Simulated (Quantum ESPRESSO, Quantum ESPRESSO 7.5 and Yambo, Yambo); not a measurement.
# Converging GW for CF (chair-type functionalised monolayer) in Yambo

What does each rung of G0W0 on CF (chair-type functionalised monolayer) buy?

Method: PBE and many-body steps on it, plane waves, in Quantum ESPRESSO 7.5 and Yambo 5.3.0.

**1. The starting structure**

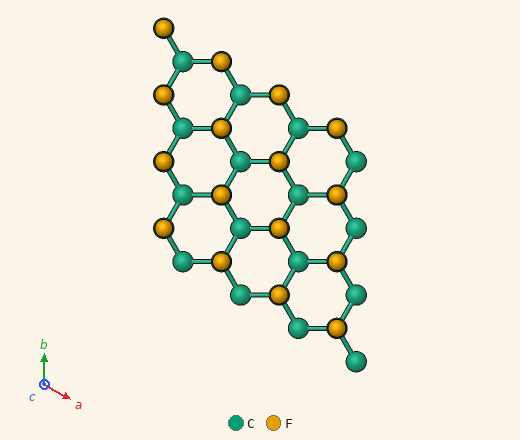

Start, viewed from above; carbon teal, fluorine orange. 4×4×1 cells are drawn.

The cell holds 4 atoms: 2 C and 2 F. Its edges and angles: a = 2.606 Å, b = 2.606 Å, c = 15.000 Å, α = 90.0°, β = 90.0°, γ = 120.0°. Vacuum lies along c.

The structure was relaxed with PBE. The runs that relaxed it are not among those shown.

**2. Empty states on the mesh, 9×9×1 mesh, 128 bands**

This step: Quantum ESPRESSO 7.5; DFT, PBE, plane waves, norm-conserving pseudopotentials.

The sums over transitions need many empty states on a uniform mesh; this step solves for them.

pw.in reads:

```
&control
  calculation = 'nscf'
  prefix = 'x'
  outdir = 'o'
  pseudo_dir = 'pseudo'
/
&system
  ibrav = 0
  nat = 4
  ntyp = 2
  ecutwfc = 74.0
  nbnd = 128
  force_symmorphic = .true.
/
&electrons
  conv_thr = 1e-9
  electron_maxstep = 80
  diago_full_acc = .true.
  diago_thr_init = 5e-6
/
ATOMIC_SPECIES
  C 12.011 C.upf
  F 18.998 F.upf
CELL_PARAMETERS angstrom
  2.6063234569 -0.0000000002 0.0000000000
  -1.3031617282 2.2571423242 0.0000000000
  0.0000000000 0.0000000000 15.0000000000
ATOMIC_POSITIONS crystal
  C 0.3333333333 0.6666666667 0.5163895767
  C 0.6666666667 0.3333333333 0.4836104233
  F 0.3333333333 0.6666666667 0.6078486661
  F 0.6666666667 0.3333333333 0.3921513339
K_POINTS automatic
  9 9 1 0 0 0
```

Run with:

```sh
$ OMP_NUM_THREADS=1 mpirun -n 4 pw.x -nk 4 -in pw.in > pw.out
```

Log:

```text
Program PWSCF v.7.5 starts

     This program is part of the open-source Quantum ESPRESSO suite
     for quantum simulation of materials; please cite
         "P. Giannozzi et al., J. Phys.:Condens. Matter 21 395502 (2009);
         "P. Giannozzi et al., J. Phys.:Condens. Matter 29 465901 (2017);
         "P. Giannozzi et al., J. Chem. Phys. 152 154105 (2020);
     in publications or presentations arising from this work. More details at

     Atomic positions and unit cell read from directory:
     o/x.save/

     Message from routine setup:
[...]
k = 0.0000 0.2566 0.0000 (  6400 PWs)   bands (ev):

[...]
[... 4 further rows ...]
    62.5071  62.6569  63.6038  64.0213  64.2170  65.0935  65.3724  65.9436
    66.4897  66.7125  66.9255  68.0569  68.1833  68.6449  69.0780  69.0809

          k = 0.0000 0.3849 0.0000 (  6394 PWs)   bands (ev):

     [... further k-points ...]

     highest occupied, lowest unoccupied level (ev):    -2.8990    0.3004

     XML data file, pseudopotentials, collected wavefunctions

=------------------------------------------------------------------------------=
   JOB DONE.
=------------------------------------------------------------------------------=
```

Wall time 21 s (4 MPI ranks of Arm Neoverse V1, shared host); peak memory 0.49 GiB; 84 s of CPU time.

This step gave:

| Property | Result |
| --- | --- |
| gap | 3.199 eV |
| k of the valence top | 0, 0, 0 |
| k of the conduction bottom | 0, 0, 0 |
| least direct gap | 3.199 eV |
| k points computed | 12 |
| lowest point of the top converged band, above the valence top | 70.2707 eV |

On this mesh the gap is 3.199 eV.

The density comes from a self-consistent run that is not shown.

**3. Conversion and set-up**

This step: Yambo 5.3.0; conversion and set-up on PBE, plane waves, norm-conserving pseudopotentials.

The states are converted to the many-body program's format and the q mesh is built.

Run with:

```sh
$ (cd o/x.save; p2y > p2y.log; mv SAVE ../..); yambo > setup.log
```

Log:

```text
 Yambo, version 5.3.0

 [02] CORE Variables Setup
 =========================

  [02.01] Unit cells
  ==================

  Cell kind             :  HCP
  Atoms in the cell     :  C  F
  number of C  atoms    :  2
  number of F  atoms    :  2

  List of atomic masses
  Mass of C     :  12.01100
  Mass of F     :  18.99800

  List of atomic coordinates    : [cc]
  C1       :  0.68692E-10   2.8436       14.638      order 1
  C2       :   2.46262   1.42179  13.70837  order 2
  F1       :  0.68692E-10   2.8436       17.230      order 3
[...]
K/Q-points units:
 rlu = crystal or reduced units; cc = cartesian coordinates; iku = interal k-units

 Q [ 1]         [rlu]:  0.000000  0.000000  0.000000
 Q [ 2]         [rlu]: -0.45175E-17  0.11111       0.0000
 Q [ 3]         [rlu]: -0.90350E-17  0.22222       0.0000
[...]
Q [ 8]         [rlu]:  0.111111  0.333333  0.000000
 Q [ 9]         [rlu]:  0.111111  0.444444  0.000000
 Q [10]         [rlu]:  0.222222  0.222222  0.000000
 Q [11]         [rlu]:  0.222222  0.333333  0.000000
 Q [12]         [rlu]:  0.333333  0.333333  0.000000

  [03.01] X indexes
  =================

   [03.01.01] Sigma indexes
   ========================

 [06] Game Over & Game summary
```

**4. 35 bands, 95.2 eV**

Now the one-shot GW correction: screening in the RPA, then the self-energy of the levels asked for.

This step: G0W0 on PBE, plane waves, norm-conserving pseudopotentials.

gw1.in reads:

```
HF_and_locXC
gw0
dyson
ppa
em1d
rim_cut
rim_w
RandQpts= 3000000
RandGvec= 100 RL
CUTGeo= "slab z"
RandGvecW= 9 RL
EXXRLvcs= 74 Ry
VXCRLvcs= 296 Ry
Chimod= "HARTREE"
% BndsRnXp
 1 | 35 |
%
NGsBlkXp= 7 Ry
% LongDrXp
 1 | 1 | 0 |
%
% GbndRnge
 1 | 35 |
%
DysSolver= "n"
ExtendOut
PPAPntXp= 27.21138 eV
% QPkrange
 1 | 1 | 10 | 13 |
%
```

Run with:

```sh
$ OMP_NUM_THREADS=1 mpirun -n 4 yambo -F gw1.in -J gw1 -C gw1 > gw1.log
```

Log:

```text
 Yambo, version 5.3.0

 [02] CORE Variables Setup
 =========================

  [... cell, symmetries and grids as in the set-up ...]

  [02.05] Energies & Occupations
  ==============================

  [X] === General ===
  [X] Electronic Temperature                        :  0.000000  0.000000 [eV K]
  [X] Bosonic    Temperature                        :  0.000000  0.000000 [eV K]
  [X] Finite Temperature mode                       : no
  [X] El. density                                   :  0.24931E+24 [cm-3]
  [X] Fermi Level                                   : -2.898976 [eV]

  [X] === Gaps and Widths ===
  [X] Conduction Band Min                           :  3.199348 [eV]
  [X] Valence Band Max                              :  0.000000 [eV]
  [X] Filled Bands                                  :  11
  [X] Empty Bands                                   :   12  128
  [X] Direct Gap                                    :  3.199348 [eV]
  [X] Direct Gap localized at k                     :  1
  [X] Indirect Gap                                  :  3.199348 [eV]
  [X] Indirect Gap between kpts                     :  1  1
  [X] Last valence band width                       :  2.952157 [eV]
  [X] 1st conduction band width                     :  5.716016 [eV]

 [03] Transferred momenta grid and indexing
 ==========================================

 IBZ Q-points                                      :  12
 BZ  Q-points                                      :   81

 K/Q-points units:
 rlu = crystal or reduced units; cc = cartesian coordinates; iku = interal k-units

 Q [ 1]         [rlu]:  0.000000  0.000000  0.000000
 Q [ 2]         [rlu]: -0.45175E-17  0.11111       0.0000
 Q [ 3]         [rlu]: -0.90350E-17  0.22222       0.0000
 Q [ 4]         [rlu]: -0.13553E-16  0.33333       0.0000
 Q [ 5]         [rlu]: -0.18070E-16  0.44444       0.0000
 Q [ 6]         [rlu]:  0.111111  0.111111  0.000000
 Q [ 7]         [rlu]:  0.111111  0.222222  0.000000
 Q [ 8]         [rlu]:  0.111111  0.333333  0.000000
 Q [ 9]         [rlu]:  0.111111  0.444444  0.000000
 Q [10]         [rlu]:  0.222222  0.222222  0.000000
 Q [11]         [rlu]:  0.222222  0.333333  0.000000
 Q [12]         [rlu]:  0.333333  0.333333  0.000000

 [04] Coloumb potential Random Integration (RIM)
 ===============================================

 Performing RIM of v_slab

  [04.01] RIM initialization
  ==========================

  * Diagonal components only detected *

  8 x (sBL volume)        :  0.041140 [a.u.]
  sBZ random points       :  3000000
  Points outside the sBZ  :  24000829
  RL volume               :  0.416547 [a.u.]
  Integrated volume       :  0.416533 [a.u.]

  [04.02] RIM integrals
  =====================

  Gamma point sphere radius             :  0.038431 [a.u.]
  Points outside the sphere             :  2398884
  [Int_sBZ(q=0) 1/q^2]*(Vol_sBZ)^(-1/3) =:  7.480254
                                 should be <:  7.795600

  Summary of Coulomb integrals for non-metallic bands |Q|[au] RIM/Bare

  Q [1] 0.100000E-4 0.959548 * Q [2] 0.163674 0.994312
  Q [6] 0.283492 1.023673 * Q [3] 0.327348 1.022967
  Q [7] 0.433041 1.017542 * Q [4] 0.491022 1.014511
  Q [10] 0.566983 1.011364 * Q [8] 0.590135 1.010547
  Q [5] 0.654696 1.008651 * Q [11] 0.713438 1.007339
  Q [9] 0.750048 1.006637 * Q [12] 0.850475 1.005177
  Non-periodic chartesian directions : none
  Optical renormalization            :  28.34589 [au]
  Polarizability dimension           : length

 [05] Coloumb potential CutOffslab
 =================================

 Cut directionsZ
 Slab Cutoff:Z
 Symmetry test passed : yes

 [06] Dipoles
 ============

  [06.01] Setup: observables and procedures
  =========================================

 [07] Dynamic Dielectric Matrix (PPA)
 ====================================

 [WR./gw1//ndb.pp]---------------------------------------------------------------
  Brillouin Zone Q/K grids (IBZ/BZ)                :   12   81   12   81
  RL vectors                                       :   8359 [WF]
[...]
X band range                                     :    1   35
  X e/h energy range                               : -1.000000 -1.000000 [eV]
  X Time ordering                                  : R
  X Hxc Kernel                                     : HARTREE
  X Drude frequency                                :  0.000000  0.000000
  X poles                                          :  100.0000 [o/o]
  RL vectors in the sum                            :   8359
  [r,Vnl] included                                 : yes
  Field direction                                  :  0.707107E-5  0.707107E-5   0.00000
  BZ energy Double Grid                            : no
  BZ energy DbGd points                            : 0
  BZ Q point size factor                           : -1.000000
  X Optical Averaged directions                    : none

 [08] Local Exchange-Correlation + Non-Local Fock
 ================================================

 [VXC] Plane waves :   51425
 [EXS] Plane waves :   6461

 QP @ state[ 1 ] K range:  1  1
 QP @ state[ 1 ] b range:  10  13

 [xc] Functional : Perdew, Burke & Ernzerhof(X)+Perdew, Burke & Ernzerhof(C)
 [xc] LIBXC used to calculate xc functional
  PP Number of Atomic Species                      :  2
  NLCC RL compoments                               :   51425
  PP Number of Atomic Species                      :  2
  NLCC RL compoments                               :   51425

 [xc] E_xc :  -12.71787 [Ha]
      E_xc :  -25.43575 [Ry]

  Local XC kind (lXC) : Perdew, Burke & Ernzerhof(X)+Perdew, Burke & Ernzerhof(C)
  Non-Local XC kind (nlXC) : Hartree-Fock

  Corrections @ K [1] :  [eV]
 <10|nlXC|10> = -24.46793  0.11174E-16 <10|lXC|10> = -20.06072 -0.18882E-15
 <11|nlXC|11> = -24.46793  0.53866E-17 <11|lXC|11> = -20.06072 -0.18882E-15
 <12|nlXC|12> = -10.10478  0.19033E-17 <12|lXC|12> = -15.65925 -0.94408E-16
 <13|nlXC|13> = -0.649600 -0.32255E-19 <13|lXC|13> = -1.860418  0.000000

 [09] Dyson equation: Newton solver
 ==================================

  [09.01] RIM-W interpolation
  ===========================

  [WARNING] RIM-W works only for 2D semiconductors with slab cutoff
  Found compatible q grid: 2D
  q_min[ 1 ]:  0.11111      0.38563E-11   0.0000     [rlu]
   0.111111  0.055556  0.000000 [iku]
  q_min[ 2 ]:  0.87303E-11  0.11111       0.0000     [rlu]
   0.18576E-10  0.11111       0.0000     [iku]
  G-vectors :   9
  G-vectors loaded:   63
  Number of interpolated frequencies:  2

  Evaluating coefficients q = 0
  Evaluating coefficients q = 0

  [09.02] RIM-W integrals
  =======================

  8 x (sBL volume)        :  0.041140 [a.u.]
  sBZ random points       :  3000000
  Points outside the sBZ  :  24000829
  RL volume               :  0.416547 [a.u.]
  Integrated volume       :  0.416533 [a.u.]

  [09.03] RIM integrals
  =====================

  Comparison between head Wc = W - v averages: < Wc > [au] RIM-W/RIM

   < -Wc [Q = 1] > 0.124263E-1 0.686855E-5 * < -Wc [Q = 2] > 0.003004 0.002883
   < -Wc [Q = 3] > 0.602407E-3 0.592092E-3 * < -Wc [Q = 4] > 0.213318E-3 0.211161E-3
   < -Wc [Q = 5] > 0.980153E-4 0.973955E-4 * < -Wc [Q = 6] > 0.860947E-3 0.843920E-3
   < -Wc [Q = 7] > 0.297930E-3 0.294782E-3 * < -Wc [Q = 8] > 0.131553E-3 0.130733E-3
   < -Wc [Q = 9] > 0.671663E-4 0.669267E-4 * < -Wc [Q = 10] > 0.147812E-3 0.146981E-3
   < -Wc [Q = 11] > 0.787108E-4 0.784651E-4 * < -Wc [Q = 12] > 0.473350E-4 0.472586E-4

  Comparison between head Wc = W - v averages: < Wc > [au] RIM-W/RIM

   < -Wc [G = 1,G`=0] > 0.124263E-1 0.686855E-5 * < -Wc [G = 2,G`=0] >-0.001231 0.000000
   < -Wc [G = 3,G`=0] >-0.001231 0.000000 * < -Wc [G = 4,G`=0] > 0.606429E-4  0.00000
   < -Wc [G = 5,G`=0] > 0.606458E-4  0.00000 * < -Wc [G = 6,G`=0] > 0.162752E-5  0.00000
   < -Wc [G = 7,G`=0] > 0.162442E-5  0.00000 * < -Wc [G = 8,G`=0] >-0.242941E-5  0.00000
   < -Wc [G = 9,G`=0] >-0.242920E-5  0.00000

 [10] G0W0 (W PPA)
 =================

 [  GW  ] Bands range     :    1   35
 [GW/PPA] G damping       :  0.100000 [eV]

 QP @ state[ 1 ] K range:  1  1
 QP @ state[ 1 ] b range:  10  13

  Sc/G bands                                       :    1   35
  Sc/G damping                                     :  0.100000 ev
  Sc bands terminator                              : no
  Sx RL components                                 :   6461

  QP @ state[ 1 ] K range                          :  1  1
  QP @ state[ 1 ] b range                          :  10  13
  GF energies kind                                 : Perdew, Burke & Ernzerhof(X)+Perdew, Burke & Ernzerhof(C)
  GF WF`s kind                                     : Perdew, Burke & Ernzerhof(X)+Perdew, Burke & Ernzerhof(C)
  Xs energies kind                                 : Perdew, Burke & Ernzerhof(X)+Perdew, Burke & Ernzerhof(C)
  Xs WF`s kind                                     : Perdew, Burke & Ernzerhof(X)+Perdew, Burke & Ernzerhof(C)

 [14] Game Over & Game summary
```

This step gave:

```
G0W0 gap on the points computed              : 6.958 eV
starting gap on the mesh                     : 3.199 eV
k of the valence top                         : 0, 0, 0
k of the conduction bottom                   : 0, 0, 0
least direct G0W0 gap on the computed points : 6.958 eV
Z at the valence top                         : 0.8399
Z at the conduction bottom                   : 0.8614
```

The gap on the mesh goes from 3.20 eV to 6.96 eV, a correction of +3.76 eV.

[end of part 1 of 2]

[Paths, hosts, dates, memory and timing lines, banners, echoed tables and standing remarks are left out of the program output.]

[Logs are printed without paths, hosts, clocks, repeated set-up lines and the standing remarks that a program may print on its own settings, such as how far it seeks lower states.]

[Runs of the session that timed out or met a known fault of the program may be left out.]

[Hosts, paths, dates, database ids (printed as entryN), source tags and the programs' standing remarks are cut or masked in the printed files.]
